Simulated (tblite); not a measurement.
## GeH3ClO2: frequency calculation

System: GeH3ClO2, SMILES [OH][GeH]([OH])[Cl].
Method: GFN1-xTB, R-SCC (tblite 0.8.0).

The geometry was optimised with GFN1-xTB.

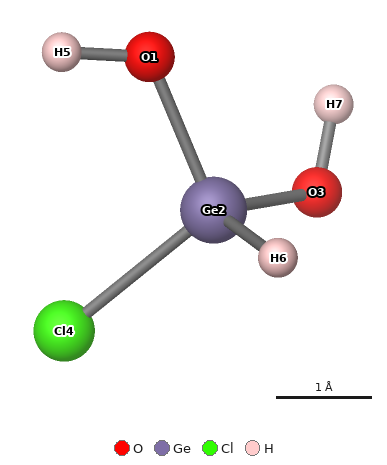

Fig. 1: The structure (ball-and-stick view, seen at a tilt; atoms are numbered from 1 in the order of the input). Sticks mark near contacts. Bond lengths as drawn: Cl–Ge 2.12 Å, Ge–H 1.46 Å, Ge–O 1.75 to 1.76 Å and H–O 0.96 Å.

Input file (calc.py):
```python
import json
import numpy as np
from tblite.interface import Calculator
from tblite.interface import symbols_to_numbers
from ase.data import atomic_masses

symbols = list(map(str, np.loadtxt("start.xyz", skiprows=2, usecols=0, dtype=str, ndmin=1)))
numbers = np.array(symbols_to_numbers(symbols))
positions = np.loadtxt("start.xyz", skiprows=2, usecols=(1, 2, 3), ndmin=2) / 0.529177210903

calc = Calculator("GFN1-xTB", numbers, positions, charge=0, uhf=0)
calc.set("verbosity", 0)
calc.set("accuracy", 0.01)
wfn = calc.singlepoint()
h = 0.005  # bohr
n = positions.size
H, D = np.zeros((n, n)), np.zeros((n, 3))
for a in range(n):
    g, d = [], []
    for sign in (1, -1):
        x = positions.ravel().copy()
        x[a] += sign * h
        calc.update(x.reshape(-1, 3))
        y = calc.singlepoint()
        g.append(y.get('gradient').ravel())
        d.append(y.get('dipole'))
    H[a], D[a] = (g[0] - g[1]) / (2 * h), (d[0] - d[1]) / (2 * h)
mass = np.repeat(atomic_masses[numbers], 3)
H = (H + H.T) / 2 / np.sqrt(np.outer(mass, mass))
# project out translations and rotations
com = positions - atomic_masses[numbers] @ positions / atomic_masses[numbers].sum()
T = [np.tile(v, len(numbers)) for v in np.eye(3)] + [np.cross(com, v).ravel() for v in np.eye(3)]
U, sv, _ = np.linalg.svd((np.array(T) * np.sqrt(mass)).T)
Q = U[:, (sv > 1e-3 * sv.max()).sum():]
w, V = np.linalg.eigh(Q.T @ H @ Q)
freq = np.sign(w) * np.sqrt(np.abs(w)) * 5140.487
inten = (((Q @ V).T / np.sqrt(mass)) @ D) ** 2
inten = inten.sum(axis=1) * 974.88
print(f"E = {wfn.get('energy'):.8f} Eh, max gradient {np.abs(wfn.get('gradient')).max():.2e} Eh/bohr")
print("mode   frequency/cm^-1   IR/(km/mol)")
for i, (v, s) in enumerate(zip(freq, inten), 1):
    print(f"{i:4d} {v:14.2f} {s:14.3f}")
zpe = freq[freq > 0].sum() / 2 / 219474.63
print(f"imaginary modes: {(freq < -10).sum()}, zero-point energy {zpe:.6f} Eh = {zpe * 627.5095:.4f} kcal/mol")
out = {k: np.asarray(wfn.get(k)).tolist() for k in ("energy", "gradient", "charges", "dipole", "orbital-energies", "orbital-occupations")}
out.update(symbols=symbols, positions=(positions * 0.529177210903).tolist(), frequencies=freq.tolist(), intensities=inten.tolist(), zpe=zpe)
json.dump(out, open("results.json", "w"))
```

File start.xyz:
```
7
start geometry
O     -0.134731     1.265910    -0.613947
Ge    -0.168308    -0.165749     0.415063
O      1.348166    -0.970727     0.073905
Cl    -1.714742    -1.432810    -0.292113
H     -0.958084     1.519501    -1.026517
H     -0.320200     0.167752     1.830931
H      1.947889    -0.383876    -0.387321
```

Command:
```bash
python calc.py
```

The program's output:
```
E = -17.02002333 Eh, max gradient 9.60e-06 Eh/bohr
mode   frequency/cm^-1   IR/(km/mol)
   1          98.67        157.076
   2         157.39         48.772
   3         201.25         15.452
   4         209.31        108.811
   5         240.01        241.058
   6         410.06        132.552
   7         563.73        164.581
   8         587.97        140.633
   9         652.44         46.574
  10         675.47         68.650
  11         715.12        241.409
  12         752.95        333.276
  13        2344.11        247.376
  14        3702.46         62.052
  15        3728.96         38.923
imaginary modes: 0, zero-point energy 0.034263 Eh = 21.5006 kcal/mol
```

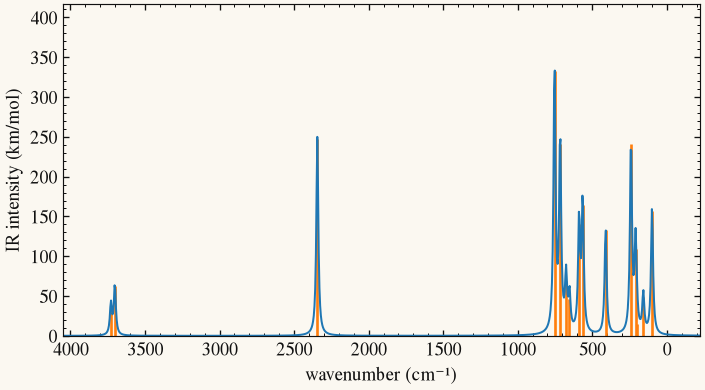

Fig. 2: Harmonic infrared spectrum, unscaled: sticks (degenerate modes added up, dark ones marked on the axis) with a Lorentzian envelope of 16 cm⁻¹ full width, scaled to the tallest stick. 15 modes from 99 to 3729 cm⁻¹, none imaginary. The strongest line is at 753 cm⁻¹ (333 km/mol). All modes, in cm⁻¹ (km/mol): 99 (157), 157 (49), 201 (15.5), 209 (109), 240 (241), 410 (133), 564 (165), 588 (141), 652 (47), 675 (69), 715 (241), 753 (333), 2344 (247), 3702 (62), 3729 (39).

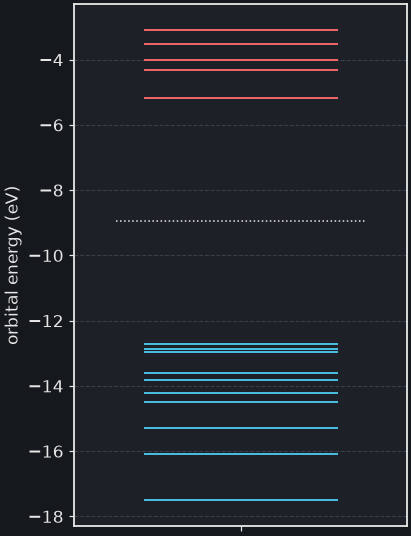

Fig. 3: Orbital energies near the frontier; the dotted line parts filled from empty levels, and levels within 0.02 eV of each other stand side by side. Highest filled −12.71 eV, lowest empty −5.16 eV, 7.55 eV apart.

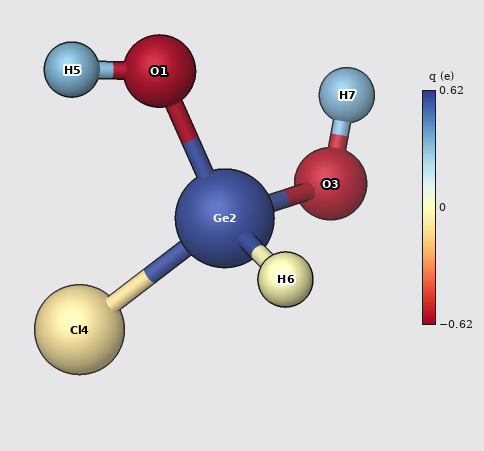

Fig. 4: Mulliken charges, as the colour of each atom (ball-and-stick view, seen at a tilt; atoms are numbered from 1 in the order of the input). By element: O −0.59 to −0.57, Ge +0.57, Cl −0.10 and H −0.02 to +0.36 e.

Results in brief:

| quantity | value |
| --- | --- |
| outcome | converged |
| total energy | −17.020023 hartree |
| basis functions | 32 |
| largest force | 0.001 eV/Å |
| HOMO | −12.71 eV |
| LUMO | −5.16 eV |
| zero-point energy | 0.034263 hartree |
| dipole moment | 2.57 D |
| wavenumbers, lowest and highest | 99 and 3729 cm⁻¹ |
| hardware | 1 thread of Intel Xeon @ 2.50GHz (Skylake/Cascade Lake), 189 GiB of memory available, shared host |
| wall time | 0.81 s |
| peak memory | 0.067 GiB |
